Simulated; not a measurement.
Single-point calculation of PmS

The run: single-point calculation of PmS (4 atoms in the cell). Method and program: DFT PBE, scalar-relativistic, plane waves, PAW.

The structure was built on a prototype by a generator; it need not be a known phase. The run did not end well. It belongs to a series of runs on one base structure; here: random orbitals: pairs, low filling.

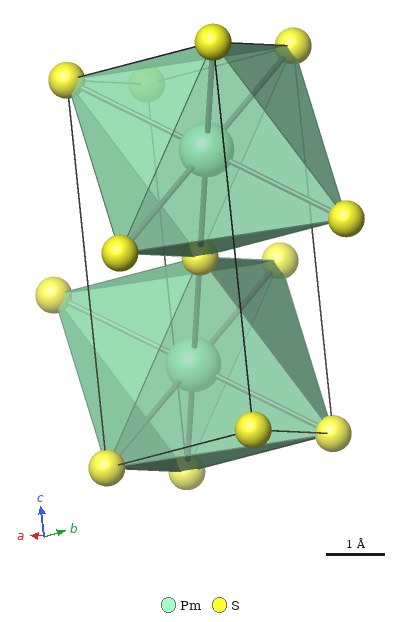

The structure as given in the input (polyhedral view of the reduced cell, seen at an oblique angle; polyhedra are completed across the faces of the cell). An atom can appear more than once, as a periodic image.

## Input file
```yaml
crystal:
  lattice:
    - [0.0, 2.83867604, 2.83867604]
    - [2.83867604, 0.0, 2.83867604]
    - [5.67735208, 5.67735208, 0.0]
  atoms:
    - { symbol: Pm, position: [0.5, 0.5, 0.25], spin: 0.3 }
    - { symbol: S, position: [0.0, 0.0, 0.0] }
    - { symbol: Pm, position: [0.5, 0.5, 0.75], spin: -2.0 }
    - { symbol: S, position: [0.0, 0.0, 0.5] }
basis:
  ecutwfc: 600
  ecutrho_ratio: 5
kpoints:
  mp_grid: { grid: [6, 6, 6] }
hamiltonian:
  xc: pbe
  hubbard:
    sites:
      - { site: 0, l: f, u_eff: 0.0, starting_ns: [{ spin: up, occupation_matrix: s0up }, { spin: down, occupation_matrix: s0down }] }
      - { site: 2, l: f, u_eff: 0.0, starting_ns: [{ spin: up, occupation_matrix: s2up }, { spin: down, occupation_matrix: s2down }] }
    occupation_matrices:
      s0up:
        matrix:
          - [0.495, 0.0, 0.0, -0.475, 0.0, 0.0, 0.0]
          - [0.0, 0.02, 0.0, 0.0, 0.0, 0.0, 0.0]
          - [0.0, 0.0, 0.73413, 0.0, 0.0, 0.0, -0.41042]
          - [-0.475, 0.0, 0.0, 0.495, 0.0, 0.0, 0.0]
          - [0.0, 0.0, 0.0, 0.0, 0.02, 0.0, 0.0]
          - [0.0, 0.0, 0.0, 0.0, 0.0, 0.02, 0.0]
          - [0.0, 0.0, -0.41042, 0.0, 0.0, 0.0, 0.25587]
      s0down:
        matrix:
          - [0.73413, 0.0, 0.0, 0.41042, 0.0, 0.0, 0.0]
          - [0.0, 0.25587, 0.0, 0.0, 0.0, -0.41042, 0.0]
          - [0.0, 0.0, 0.02, 0.0, 0.0, 0.0, 0.0]
          - [0.41042, 0.0, 0.0, 0.25587, 0.0, 0.0, 0.0]
          - [0.0, 0.0, 0.0, 0.0, 0.02, 0.0, 0.0]
          - [0.0, -0.41042, 0.0, 0.0, 0.0, 0.73413, 0.0]
          - [0.0, 0.0, 0.0, 0.0, 0.0, 0.0, 0.02]
      s2up:
        matrix:
          - [0.02, 0.0, 0.0, 0.0, 0.0, 0.0, 0.0]
          - [0.0, 0.02, 0.0, 0.0, 0.0, 0.0, 0.0]
          - [0.0, 0.0, 0.02, 0.0, 0.0, 0.0, 0.0]
          - [0.0, 0.0, 0.0, 0.73413, 0.0, -0.41042, 0.0]
          - [0.0, 0.0, 0.0, 0.0, 0.02, 0.0, 0.0]
          - [0.0, 0.0, 0.0, -0.41042, 0.0, 0.25587, 0.0]
          - [0.0, 0.0, 0.0, 0.0, 0.0, 0.0, 0.02]
      s2down:
        matrix:
          - [0.97, 0.0, 0.0, 0.0, 0.0, 0.0, 0.0]
          - [0.0, 0.495, 0.0, 0.0, 0.0, 0.0, -0.475]
          - [0.0, 0.0, 0.02, 0.0, 0.0, 0.0, 0.0]
          - [0.0, 0.0, 0.0, 0.02, 0.0, 0.0, 0.0]
          - [0.0, 0.0, 0.0, 0.0, 0.97, 0.0, 0.0]
          - [0.0, 0.0, 0.0, 0.0, 0.0, 0.02, 0.0]
          - [0.0, -0.475, 0.0, 0.0, 0.0, 0.0, 0.495]
    ns_hold: { iters: 12 }
scf:
  occupations: { method: gaussian, width: 0.05 }
  lower_state_search: "off"
  max_iter: 150
output:
  forces: true
  stress: true
  eigenvalues: true
  populations: true
  hubbard: { sites: [{ site: 0, l: f }, { site: 2, l: f }] }
magnetization:
  spin_polarized: true
```

Hardware: 4 threads of Arm Neoverse N1, 16 GiB of memory available, shared host.

Command:
```bash
dft run input.yaml --threads 4 --pin off --max-ram 6144MiB --backend cpu --events-out ev --progress --plain --runs-dir out
```

## Log
```
Warning: crystal.symmetry: narrowed to the stabiliser of the occupation matrices — unitary ops 12 → 2; lowered by the specified shells (site 0, l: f), (site 2, l: f); largest admitted image defect 4.4e-16, smallest excluded 8.1e-1 — at a splitting's scale: the group the occupation matrices' own texture admits
Pm: projections on atomic orbitals take those of the free atom [Kr 4d10] 4f5 5s2 5p6 5d0 6s2, of charge +0.00 (hamiltonian.pseudopotentials.projection_atoms); the dataset's partial waves leave at most 2.4e-5 of an orbital's norm unspanned inside its sphere
S: projections on atomic orbitals take those of the free atom [Ne] 3s2 3p4, of charge +0.00 (hamiltonian.pseudopotentials.projection_atoms); the dataset's partial waves leave at most 1.6e-7 of an orbital's norm unspanned inside its sphere
band count auto-derived: 36, from the close of a first SCF at 27 (N_el = 42.0; filled up to band 21; 27 by the electrons, moments and atoms)
Engine: dft, aarch64-unknown-linux-gnu
Pseudopotentials: kind: paw
Pseudopotential: Pm, paw, valence charge 15, recommended cutoff 590 eV (normal), Pm.paw
Pseudopotential: S, paw, valence charge 6, recommended cutoff 420 eV (normal), S.paw
Functional definition: PBE
  parameter kappa = 0.804
  parameter beta = 0.06672455060314922
  exchange = pbe_x(kappa = kappa, mu = beta*pi^2/3)
  correlation = pbe_c(beta = beta)
Crystal: 4 atoms, lattice volume = 91.497 Å³
Basis set: ecut = 600 eV, 2973 PW (Γ), exchange–correlation on 72×72×144 points (8 copies of the dense FFT grid, shifted against one another)
Bands: 27, of which v1, the nominal top of the filled ones, is band 21 counted from 1 (20 counted from 0)
Symmetry: 2 space group operations
k-points: 112 of 216
Non-local potential: Pm, projectors of the file, l = 0: 3, l = 1: 3, l = 2: 3, l = 3: 4
Non-local potential: S, projectors of the file, l = 0: 2, l = 1: 2, l = 2: 2
PAW form: soft (Blöchl's): semilocal exchange-correlation on the pseudo side does not see the compensation charge
PAW one-centre angular grid: Pm, 590 points (default); XC on 64 Gauss nodes
PAW one-centre angular grid: S, 110 points (default); XC on 64 Gauss nodes
Initial density: superposition of atomic densities (chi_scale 0.1, normalization cell)
Starting moments: Σ|m| = 2.3 μB on 2 of 4 sites
Initial wavefunctions: pseudopotential atomic-orbital guess
Cores: held in this SCF; they relax later in the solve
Functional: x = pbe(κ = 0.804, μ = 0.2195149727645171), c = pbe(β = 0.06672455060314922)
SCF iter   1: F=—  HF=-17351.126209 eV  |F-HF|=—  |Δ(HF+E_count)|=         —  Δρ=1.78e-1 (↑1.72e-1 ↓1.78e-1)  dr2=5.55e0  dr2_m=1.75e1  M=-2.135 μB ∫|m|=4.426 μB  β_m=0.30  ethr=3.10e-3  ⟨swp⟩=9.3  Hψ=30906  notcnv=0
preconditioner: auto → Kerker (q_TF=auto, 2.396 Å⁻¹)  [metal: Δε(μ)=0.033 eV  Ē_g=13.588 eV  σ=0.050 eV  W_gap=0.35  n_scr=22 (ndim 8)  ℏωp=23.9 eV  f_vac=0.000  D(μ)=0.94/eV (n_scr^D=2)]
spin=Collinear: Kerker preconditioning applied to the charge; magnetization (m = ρ↑ − ρ↓) channel mixes plain (no charge-response kernel on spin).
SCF iter   2: F=—  HF=-17351.739381 eV  |F-HF|=—  |Δ(HF+E_count)|=   6.13e-1  Δρ=1.28e-1 (↑1.22e-1 ↓1.28e-1)  dr2=2.50e0  dr2_m=9.07e0  M=-2.120 μB ∫|m|=4.451 μB  β_m=0.30  ethr=3.10e-3  ⟨swp⟩=2.8  Hψ=11780  notcnv=0  defer=296
SCF iter   3: F=—  HF=-17351.715663 eV  |F-HF|=—  |Δ(HF+E_count)|=   2.37e-2  Δρ=8.25e-2 (↑7.70e-2 ↓8.25e-2)  dr2=9.57e-2  dr2_m=5.21e0  M=-2.099 μB ∫|m|=4.487 μB  β_m=0.30  ethr=3.10e-3  ⟨swp⟩=3.3  Hψ=15678  notcnv=0  defer=315
SCF iter   4: F=—  HF=-17352.148359 eV  |F-HF|=—  |Δ(HF+E_count)|=   4.33e-1  Δρ=5.64e-2 (↑5.46e-2 ↓5.64e-2)  dr2=1.76e-2  dr2_m=2.57e0  M=-2.091 μB ∫|m|=4.497 μB  β_m=0.30  ethr=2.28e-4  ⟨swp⟩=3.0  Hψ=11509  notcnv=0  defer=317
SCF iter   5: F=—  HF=-17352.383527 eV  |F-HF|=—  |Δ(HF+E_count)|=   2.35e-1  Δρ=3.91e-2 (↑3.91e-2 ↓3.90e-2)  dr2=3.99e-3  dr2_m=1.27e0  M=-2.084 μB ∫|m|=4.502 μB  β_m=0.30  ethr=4.18e-5  ⟨swp⟩=2.2  Hψ=10914  notcnv=0  defer=316
SCF iter   6: F=—  HF=-17352.515102 eV  |F-HF|=—  |Δ(HF+E_count)|=   1.32e-1  Δρ=2.77e-2 (↑2.77e-2 ↓2.75e-2)  dr2=3.01e-4  dr2_m=6.38e-1  M=-2.079 μB ∫|m|=4.504 μB  β_m=0.30  ethr=9.50e-6  ⟨swp⟩=2.1  Hψ=10564  notcnv=0  defer=315
Mixer restart at iter 6: flushing history
spin-set hold released at iteration 6 (site moments contracting): the magnetisation degrees of freedom join the quasi-Newton model from the next iteration; the mixer history was flushed
SCF iter   7: F=—  HF=-17352.580140 eV  |F-HF|=—  |Δ(HF+E_count)|=   6.50e-2  Δρ=1.95e-2 (↑1.95e-2 ↓1.94e-2)  dr2=1.78e-4  dr2_m=3.17e-1  M=-2.074 μB ∫|m|=4.505 μB  β_m=0.65  ethr=7.16e-7  ⟨swp⟩=3.6  Hψ=14184  notcnv=0  defer=315
SCF iter   8: F=—  HF=-17352.645407 eV  |F-HF|=—  |Δ(HF+E_count)|=   6.53e-2  Δρ=2.99e-4 (↑2.98e-4 ↓2.99e-4)  dr2=2.84e-5  dr2_m=5.73e-5  M=-2.060 μB ∫|m|=4.506 μB  β_m=0.82  ethr=4.24e-7  ⟨swp⟩=3.1  Hψ=16348  notcnv=0  defer=316
SCF iter   9: F=—  HF=-17352.645530 eV  |F-HF|=—  |Δ(HF+E_count)|=   1.23e-4  Δρ=1.00e-4 (↑1.00e-4 ↓9.21e-5)  dr2=5.79e-6  dr2_m=6.00e-6  M=-2.058 μB ∫|m|=4.504 μB  β_m=0.91  ethr=6.76e-8  ⟨swp⟩=2.5  Hψ=11318  notcnv=0  defer=315
SCF iter  10: F=—  HF=-17352.645544 eV  |F-HF|=—  |Δ(HF+E_count)|=   1.49e-5  Δρ=3.35e-5 (↑2.39e-5 ↓3.35e-5)  dr2=1.20e-6  dr2_m=2.85e-7  M=-2.057 μB ∫|m|=4.503 μB  β_m=0.92  ethr=1.38e-8  ⟨swp⟩=3.0  Hψ=11887  notcnv=0  defer=315
SCF iter  11: F=—  HF=-17352.645545 eV  |F-HF|=—  |Δ(HF+E_count)|=   5.86e-7  Δρ=7.35e-6 (↑6.42e-6 ↓7.35e-6)  dr2=1.26e-7  dr2_m=1.49e-8  M=-2.057 μB ∫|m|=4.502 μB  β_m=0.96  ethr=2.85e-9  ⟨swp⟩=2.8  Hψ=11674  notcnv=0  defer=315
SCF iter  12: F=—  HF=-17352.645545 eV  |F-HF|=—  |Δ(HF+E_count)|=   8.31e-8  Δρ=2.04e-6 (↑2.04e-6 ↓1.84e-6)  dr2=4.05e-9  dr2_m=1.14e-9  M=-2.057 μB ∫|m|=4.502 μB  β_m=0.98  ethr=3.00e-10  ⟨swp⟩=2.9  Hψ=11125  notcnv=0  defer=315
SCF iter  13: F=—  HF=-17352.645545 eV  |F-HF|=—  |Δ(HF+E_count)|=   2.40e-9  Δρ=6.55e-7 (↑6.24e-7 ↓6.55e-7)  dr2=3.47e-10  dr2_m=1.14e-10  M=-2.057 μB ∫|m|=4.502 μB  β_m=0.98  ethr=9.64e-12  ⟨swp⟩=2.9  Hψ=11796  notcnv=0  defer=315
Mixer restart at iter 13: flushing history
SCF iter  14: F=—  HF=-17361.880414 eV  |F-HF|=—  |Δ(HF+E_count)|=         —  Δρ=2.38e-1 (↑2.25e-1 ↓2.38e-1)  dr2=4.07e1  dr2_m=2.01e1  M=-3.255 μB ∫|m|=6.216 μB  β_m=0.98  ethr=1.00e-12  ⟨swp⟩=20.7  Hψ=95491  notcnv=0  defer=274
SCF iter  15: F=—  HF=-17416.215229 eV  |F-HF|=—  |Δ(HF+E_count)|=    5.43e1  Δρ=3.45e-1 (↑3.45e-1 ↓3.32e-1)  dr2=3.41e2  dr2_m=1.63e1  M=-5.568 μB ∫|m|=5.855 μB  β_m=0.01  ethr=1.00e-12  ⟨swp⟩=34.0  Hψ=145396  notcnv=0  defer=210  recentre
SCF iter  16: F=—  HF=-17361.821488 eV  |F-HF|=—  |Δ(HF+E_count)|=    5.44e1  Δρ=2.33e-1 (↑2.33e-1 ↓2.32e-1)  dr2=4.79e1  dr2_m=1.89e1  M=-3.100 μB ∫|m|=6.070 μB  β_m=0.01  ethr=1.00e-12  ⟨swp⟩=20.4  Hψ=95160  notcnv=0  defer=227
SCF iter  17: F=—  HF=-17361.562426 eV  |F-HF|=—  |Δ(HF+E_count)|=   2.59e-1  Δρ=2.62e-1 (↑1.77e-1 ↓2.62e-1)  dr2=3.15e1  dr2_m=1.95e1  M=-3.704 μB ∫|m|=6.394 μB  β_m=0.01  ethr=1.00e-12  ⟨swp⟩=12.7  Hψ=48426  notcnv=0  defer=180
SCF iter  18: F=—  HF=-17361.729494 eV  |F-HF|=—  |Δ(HF+E_count)|=   1.67e-1  Δρ=2.36e-1 (↑2.18e-1 ↓2.36e-1)  dr2=3.98e1  dr2_m=1.97e1  M=-3.414 μB ∫|m|=6.284 μB  β_m=0.01  ethr=1.00e-12  ⟨swp⟩=12.5  Hψ=53303  notcnv=0  defer=125
SCF iter  19: F=—  HF=-17361.681218 eV  |F-HF|=—  |Δ(HF+E_count)|=   4.83e-2  Δρ=2.33e-1 (↑2.12e-1 ↓2.33e-1)  dr2=5.81e1  dr2_m=1.56e1  M=-3.442 μB ∫|m|=5.972 μB  β_m=0.01  ethr=1.00e-12  ⟨swp⟩=12.4  Hψ=46350  notcnv=0  defer=123
SCF iter  20: F=—  HF=-17361.759247 eV  |F-HF|=—  |Δ(HF+E_count)|=   7.80e-2  Δρ=2.44e-1 (↑2.44e-1 ↓2.23e-1)  dr2=9.35e1  dr2_m=1.27e1  M=-2.575 μB ∫|m|=5.592 μB  β_m=0.02  ethr=1.00e-12  ⟨swp⟩=13.2  Hψ=50509  notcnv=0  defer=135
SCF iter  21: F=—  HF=-17358.926574 eV  |F-HF|=—  |Δ(HF+E_count)|=    2.83e0  Δρ=2.49e-1 (↑9.50e-2 ↓2.49e-1)  dr2=2.59e1  dr2_m=2.02e1  M=-5.841 μB ∫|m|=7.772 μB  β_m=0.04  ethr=1.00e-12  ⟨swp⟩=17.9  Hψ=69701  notcnv=0  defer=150
SCF iter  22: F=—  HF=-17358.567316 eV  |F-HF|=—  |Δ(HF+E_count)|=   3.59e-1  Δρ=2.19e-1 (↑8.04e-2 ↓2.19e-1)  dr2=3.89e1  dr2_m=1.18e1  M=-5.399 μB ∫|m|=7.458 μB  β_m=0.05  ethr=1.00e-12  ⟨swp⟩=19.0  Hψ=73195  notcnv=0  defer=280
SCF iter  23: F=—  HF=-17358.635513 eV  |F-HF|=—  |Δ(HF+E_count)|=   6.82e-2  Δρ=1.54e-1 (↑8.43e-2 ↓1.54e-1)  dr2=1.06e1  dr2_m=3.67e0  M=-4.294 μB ∫|m|=5.873 μB  β_m=0.11  ethr=1.00e-12  ⟨swp⟩=16.9  Hψ=62485  notcnv=0  defer=279
SCF iter  24: F=—  HF=-17358.284517 eV  |F-HF|=—  |Δ(HF+E_count)|=   3.51e-1  Δρ=1.12e-1 (↑5.94e-2 ↓1.12e-1)  dr2=2.65e0  dr2_m=3.04e0  M=-4.957 μB ∫|m|=6.364 μB  β_m=0.29  ethr=1.00e-12  ⟨swp⟩=15.6  Hψ=55119  notcnv=0  defer=260
SCF iter  25: F=—  HF=-17358.437367 eV  |F-HF|=—  |Δ(HF+E_count)|=   1.53e-1  Δρ=1.17e-1 (↑4.77e-2 ↓1.17e-1)  dr2=5.66e0  dr2_m=2.59e0  M=-4.965 μB ∫|m|=6.322 μB  β_m=0.14  ethr=1.00e-12  ⟨swp⟩=14.6  Hψ=54456  notcnv=0  defer=245
Error: SIGTERM received: cancelled by the caller after 25 completed SCF iterations
```

## Outcome

| quantity | value |
| --- | --- |
| outcome | stopped at the time limit |
| space group (tolerance 0.01 Å) | Fm-3m (225) |
| wall time | 3.5 min (CPU time 13 min) |
| peak memory | 1.4 GiB |

## Diagnosis

The run was cut off by its time limit, so the output is incomplete. The program warns: the occupation matrices lower the symmetry.
